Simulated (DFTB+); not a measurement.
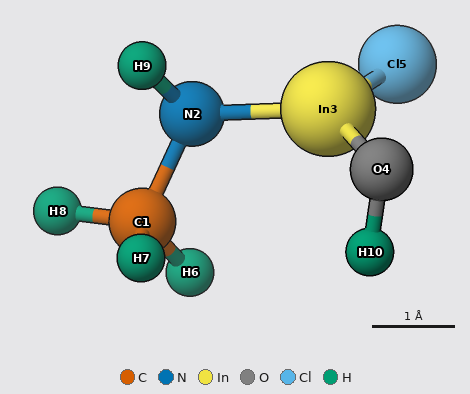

*The starting structure (ball-and-stick view, seen at a tilt; atoms are numbered from 1 in the order of the input). Sticks mark near contacts.*

Bond lengths as drawn: Cl–In 1.76 Å, C–H 1.06 to 1.15 Å, C–N 1.45 Å, H–N 1.08 Å, H–O 1.06 Å, In–N 1.75 Å and In–O 1.63 Å.

**Geometry relaxation, with input and output: CH5ClInNO (part 1 of 2)**

System: CH5ClInNO, SMILES C[NH][In]([OH])[Cl].
Method: GFN1-xTB, R-SCC, dispersion built in (DFTB+ 25.1).

The geometry: force field.

## The input (dftb_in.hsd)
```
Geometry = GenFormat {
  10 C
  C N In O Cl H
     1  1     -0.736500      0.048800      1.082200
     2  2      0.161800      0.889200      0.313000
     3  3      0.771700      0.180700     -1.170300
     4  4      1.353200     -1.323500     -1.396500
     5  5      0.090300      1.243700     -2.397600
     6  6     -1.666200     -0.111400      0.432200
     7  6     -0.285600     -0.860200      1.384100
     8  6     -1.078700      0.671600      1.962800
     9  6      0.993800      1.091800      0.972900
    10  6      0.479300     -1.881900     -1.179700
}
Driver = GeometryOptimisation {
  Optimiser = Rational {}
  MaxSteps = 200
  Convergence = {
    GradElem = 0.01
  }
  AppendGeometries = Yes
}
Hamiltonian = xTB {
  Method = "GFN1-xTB"
  SCCTolerance = 1e-08
}
Analysis = {
  PrintForces = Yes
}
Options = {
  WriteResultsTag = Yes
}
ParserOptions = {
  ParserVersion = 14
}
```

Hardware: 1 thread of Intel Xeon @ 2.90GHz (Ice Lake), 192 GiB of memory available, shared host.

Launch command:
```bash
dftb+ > output.log
```

## The program's output
```
|  DFTB+ development version (commit: a23bfb2)

Reading input file 'dftb_in.hsd'
Parser version: 14

--------------------------------------------------------------------------------

Processed input in HSD format written to 'dftb_pin.hsd'

Starting initialization...
--------------------------------------------------------------------------------
OpenMP threads:              1
Chosen random seed:          1567717068
Current stacksize:           unlimited
Mode:                        Geometry optimisation relaxation
Self consistent charges:     Yes
SCC-tolerance:                 0.100000E-07
Max. scc iterations:                    100
Shell resolved Hubbard:      Yes
Spin polarisation:           No
Nr. of up electrons:            15.000000
Nr. of down electrons:          15.000000
Periodic boundaries:         No
Electronic solver:           Relatively robust
Mixer:                       Broyden mixer
Mixing parameter:                  0.200000
Nr. of chrg. vec. in memory:            100
Max. SCC-cycles:                        100
Max. nr. of geometry steps:             200
tblite library version:      0.3.0
-> parametrization:          GFN1-xTB
-> repulsion:                Yes
-> dispersion:               Yes
-> halogen bonding:          Yes
-> electrostatics:           Yes
   -> isotropic:             Yes
   -> anisotropic:           No
   -> third-order:           Yes
Electronic temperature:              0.950045E-03 H      0.258520E-01 eV
Initial charges:             Set automatically (system chrg:   0.000E+00)
Included shells:             C:  s, p
                             N:  s, p
                            In:  s, p, d
                             O:  s, p
                            Cl:  s, p, d
                             H:  s, s2
Extra options:
                             Mulliken analysis
                             Force calculation
Force type                   original

--------------------------------------------------------------------------------

***  Geometry step: 0

 iSCC Total electronic   Diff electronic      SCC error
    1   -0.18312869E+02    0.00000000E+00    0.15664441E+01
    2   -0.18429145E+02   -0.18312869E+02    0.10772101E+01
    3   -0.18483887E+02   -0.11627655E+00    0.34302255E+00
    4   -0.18519042E+02   -0.54741726E-01    0.27482032E+00
    5   -0.18526344E+02   -0.35155058E-01    0.32585505E-01
    6   -0.18526644E+02   -0.73018283E-02    0.15587290E-01
    7   -0.18526720E+02   -0.30011089E-03    0.48636945E-02
    8   -0.18526726E+02   -0.76093835E-04    0.15652817E-02
    9   -0.18526726E+02   -0.61697673E-05    0.13811993E-02
   10   -0.18526726E+02    0.46635524E-07    0.37991028E-03
   11   -0.18526726E+02   -0.14152159E-06    0.29378996E-04
   12   -0.18526726E+02   -0.26008365E-07    0.29892252E-04
   13   -0.18526726E+02    0.73971052E-10    0.20508885E-05
   14   -0.18526726E+02   -0.28654412E-09    0.60379744E-06
   15   -0.18526726E+02   -0.15170087E-11    0.67093384E-06
   16   -0.18526726E+02    0.12434498E-12    0.50363274E-07
   17   -0.18526726E+02   -0.13855583E-12    0.14035856E-07
   18   -0.18526726E+02    0.35527137E-14    0.67399978E-08

Total Energy:                      -18.0598072456 H         -491.4324 eV
Extrapolated to 0K:                -18.0598072456 H         -491.4324 eV
Total Mermin free energy:          -18.0598072456 H         -491.4324 eV
Force related energy:              -18.0598072456 H         -491.4324 eV

total energy  -1.8059807E+01 H       energy change -1.8059807E+01 H
gradient norm  1.3556722E+00 H/a0    max. gradient  7.3418558E-01 H/a0
step length    0.0000000E+00 a0      max. step      0.0000000E+00 a0

--------------------------------------------------------------------------------

***  Geometry step: 1

 iSCC Total electronic   Diff electronic      SCC error
    1   -0.18542895E+02    0.00000000E+00    0.16747532E+00
    2   -0.18547085E+02   -0.16168933E-01    0.10708579E+00
    3   -0.18549128E+02   -0.41899037E-02    0.50907064E-01
    4   -0.18549247E+02   -0.20432285E-02    0.17023632E-01
    5   -0.18549249E+02   -0.11856176E-03    0.67948097E-02
    6   -0.18549253E+02   -0.17498030E-05    0.17896086E-02
    7   -0.18549254E+02   -0.41865301E-05    0.45637812E-03
    8   -0.18549254E+02   -0.11509003E-05    0.30372093E-03
    9   -0.18549254E+02   -0.44034937E-07    0.16554822E-04
   10   -0.18549254E+02   -0.12854677E-07    0.33394316E-05
   11   -0.18549254E+02   -0.25217162E-10    0.15040123E-05
   12   -0.18549254E+02   -0.20179414E-11    0.60184065E-06
   13   -0.18549254E+02   -0.27355895E-12    0.74572601E-07
   14   -0.18549254E+02   -0.46185278E-13    0.59396967E-08

Total Energy:                      -18.3381076752 H         -499.0053 eV
Extrapolated to 0K:                -18.3381076752 H         -499.0053 eV
Total Mermin free energy:          -18.3381076752 H         -499.0053 eV
Force related energy:              -18.3381076752 H         -499.0053 eV

total energy  -1.8338108E+01 H       energy change -2.7830043E-01 H
gradient norm  4.4856176E-01 H/a0    max. gradient  3.2515211E-01 H/a0
step length    6.9702576E-01 a0      max. step      3.7748526E-01 a0

--------------------------------------------------------------------------------

***  Geometry step: 2

 iSCC Total electronic   Diff electronic      SCC error
    1   -0.18569610E+02    0.00000000E+00    0.10467443E+00
    2   -0.18572480E+02   -0.20356362E-01    0.72321248E-01
    3   -0.18572977E+02   -0.28697626E-02    0.41114182E-01
    4   -0.18572990E+02   -0.49631896E-03    0.78815502E-02
    5   -0.18572997E+02   -0.13917118E-04    0.31283501E-02
    6   -0.18572998E+02   -0.68338667E-05    0.66868620E-03
    7   -0.18572998E+02   -0.94131523E-06    0.13614739E-03
    8   -0.18572998E+02   -0.52166499E-07    0.39882989E-04
    9   -0.18572998E+02   -0.43143231E-08    0.14178369E-04
   10   -0.18572998E+02   -0.53701399E-09    0.36227492E-05
   11   -0.18572998E+02   -0.52157390E-10    0.26628855E-06
   12   -0.18572998E+02   -0.42703618E-11    0.19006712E-06
   13   -0.18572998E+02   -0.71054274E-14    0.23421093E-07
   14   -0.18572998E+02   -0.35527137E-14    0.94170471E-09

Total Energy:                      -18.4266774004 H         -501.4154 eV
Extrapolated to 0K:                -18.4266774004 H         -501.4154 eV
Total Mermin free energy:          -18.4266774004 H         -501.4154 eV
Force related energy:              -18.4266774004 H         -501.4154 eV

total energy  -1.8426677E+01 H       energy change -8.8569725E-02 H
gradient norm  1.6544204E-01 H/a0    max. gradient  9.6138228E-02 H/a0
step length    4.0212881E-01 a0      max. step      2.9915976E-01 a0

--------------------------------------------------------------------------------

***  Geometry step: 3

 iSCC Total electronic   Diff electronic      SCC error
    1   -0.18579088E+02    0.00000000E+00    0.61559552E-01
    2   -0.18579194E+02   -0.60896387E-02    0.44900470E-01
    3   -0.18579229E+02   -0.10654878E-03    0.13130801E-01
    4   -0.18579235E+02   -0.34934255E-04    0.54898635E-02
    5   -0.18579238E+02   -0.56330811E-05    0.62900911E-03
    6   -0.18579238E+02   -0.27301735E-05    0.23476377E-03
    7   -0.18579238E+02   -0.13865054E-06    0.54694678E-04
    8   -0.18579238E+02   -0.14426021E-07    0.57261993E-05
    9   -0.18579238E+02   -0.33834979E-09    0.22515284E-05
   10   -0.18579238E+02   -0.63877792E-11    0.39939987E-06
   11   -0.18579238E+02   -0.44408921E-12    0.96684216E-07
   12   -0.18579238E+02   -0.17763568E-13    0.13115918E-07
   13   -0.18579238E+02    0.35527137E-14    0.44982550E-08

Total Energy:                      -18.4513197392 H         -502.0860 eV
Extrapolated to 0K:                -18.4513197392 H         -502.0860 eV
Total Mermin free energy:          -18.4513197392 H         -502.0860 eV
Force related energy:              -18.4513197392 H         -502.0860 eV

total energy  -1.8451320E+01 H       energy change -2.4642339E-02 H
gradient norm  7.9501949E-02 H/a0    max. gradient  3.1547872E-02 H/a0
step length    2.3476662E-01 a0      max. step      1.0614904E-01 a0

--------------------------------------------------------------------------------

***  Geometry step: 4

 iSCC Total electronic   Diff electronic      SCC error
    1   -0.18577589E+02    0.00000000E+00    0.77654221E-01
    2   -0.18577913E+02    0.16493302E-02    0.37844135E-01
    3   -0.18577945E+02   -0.32466565E-03    0.16282538E-01
    4   -0.18577948E+02   -0.31490608E-04    0.53469980E-02
    5   -0.18577951E+02   -0.37459646E-05    0.81108845E-03
    6   -0.18577951E+02   -0.23761857E-05    0.28653212E-03
    7   -0.18577951E+02   -0.12424622E-06    0.10495791E-03
    8   -0.18577951E+02   -0.23121810E-07    0.10648441E-04
    9   -0.18577951E+02   -0.75049655E-09    0.66311992E-05
   10   -0.18577951E+02   -0.22783553E-10    0.76576722E-06
   11   -0.18577951E+02   -0.68247630E-11    0.16212748E-06
   12   -0.18577951E+02   -0.74606987E-13    0.58007012E-07
   13   -0.18577951E+02   -0.71054274E-14    0.93413679E-08

Total Energy:                      -18.4630621289 H         -502.4055 eV
Extrapolated to 0K:                -18.4630621289 H         -502.4055 eV
Total Mermin free energy:          -18.4630621289 H         -502.4055 eV
Force related energy:              -18.4630621289 H         -502.4055 eV

total energy  -1.8463062E+01 H       energy change -1.1742390E-02 H
gradient norm  5.3584684E-02 H/a0    max. gradient  2.2305490E-02 H/a0
step length    2.0480343E-01 a0      max. step      9.9081878E-02 a0

--------------------------------------------------------------------------------

***  Geometry step: 5

 iSCC Total electronic   Diff electronic      SCC error
    1   -0.18574976E+02    0.00000000E+00    0.90163739E-01
    2   -0.18575628E+02    0.29752349E-02    0.39502534E-01
    3   -0.18575657E+02   -0.65260521E-03    0.23175851E-01
    4   -0.18575659E+02   -0.28826374E-04    0.64811173E-02
    5   -0.18575662E+02   -0.17077391E-05    0.98000914E-03
    6   -0.18575662E+02   -0.28916316E-05    0.22781317E-03
    7   -0.18575662E+02   -0.14709892E-06    0.13748933E-03
    8   -0.18575662E+02   -0.16564751E-07    0.67744080E-05
    9   -0.18575662E+02   -0.82567198E-09    0.46998590E-05
   10   -0.18575662E+02   -0.81286089E-11    0.81585817E-06
   11   -0.18575662E+02   -0.39896975E-11    0.15756943E-06
   12   -0.18575662E+02   -0.53290705E-13    0.41096057E-07
   13   -0.18575662E+02   -0.35527137E-14    0.61937436E-08

Total Energy:                      -18.4714170897 H         -502.6328 eV
Extrapolated to 0K:                -18.4714170897 H         -502.6328 eV
Total Mermin free energy:          -18.4714170897 H         -502.6328 eV
Force related energy:              -18.4714170897 H         -502.6328 eV

total energy  -1.8471417E+01 H       energy change -8.3549608E-03 H
gradient norm  4.3817285E-02 H/a0    max. gradient  1.8178470E-02 H/a0
step length    2.5530942E-01 a0      max. step      1.1535560E-01 a0

--------------------------------------------------------------------------------

***  Geometry step: 6

 iSCC Total electronic   Diff electronic      SCC error
    1   -0.18573660E+02    0.00000000E+00    0.64116089E-01
    2   -0.18574164E+02    0.20017768E-02    0.29325247E-01
    3   -0.18574173E+02   -0.50395470E-03    0.20141394E-01
    4   -0.18574174E+02   -0.87584710E-05    0.48606547E-02
    5   -0.18574175E+02   -0.97528325E-06    0.72230625E-03
    6   -0.18574175E+02   -0.14226054E-05    0.15200323E-03
    7   -0.18574175E+02   -0.68512847E-07    0.10488623E-03
    8   -0.18574175E+02   -0.23622526E-08    0.68483947E-05
    9   -0.18574175E+02   -0.41320192E-09    0.10707823E-05
   10   -0.18574175E+02   -0.68141048E-11    0.76265296E-06
   11   -0.18574175E+02   -0.28776981E-12    0.16414419E-06
   12   -0.18574175E+02   -0.78159701E-13    0.75097407E-08

Total Energy:                      -18.4757757478 H         -502.7514 eV
Extrapolated to 0K:                -18.4757757478 H         -502.7514 eV
Total Mermin free energy:          -18.4757757478 H         -502.7514 eV
Force related energy:              -18.4757757478 H         -502.7514 eV

total energy  -1.8475776E+01 H       energy change -4.3586581E-03 H
gradient norm  3.8875248E-02 H/a0    max. gradient  1.7445451E-02 H/a0
step length    2.1710691E-01 a0      max. step      8.7251922E-02 a0

--------------------------------------------------------------------------------

***  Geometry step: 7
```

Cost: the DFTB+ run behind this (10 atoms in its input) needed 0.26 s on one thread of Intel Xeon Platinum 8375C (Ice Lake). The machine was shared, so the time is rough.
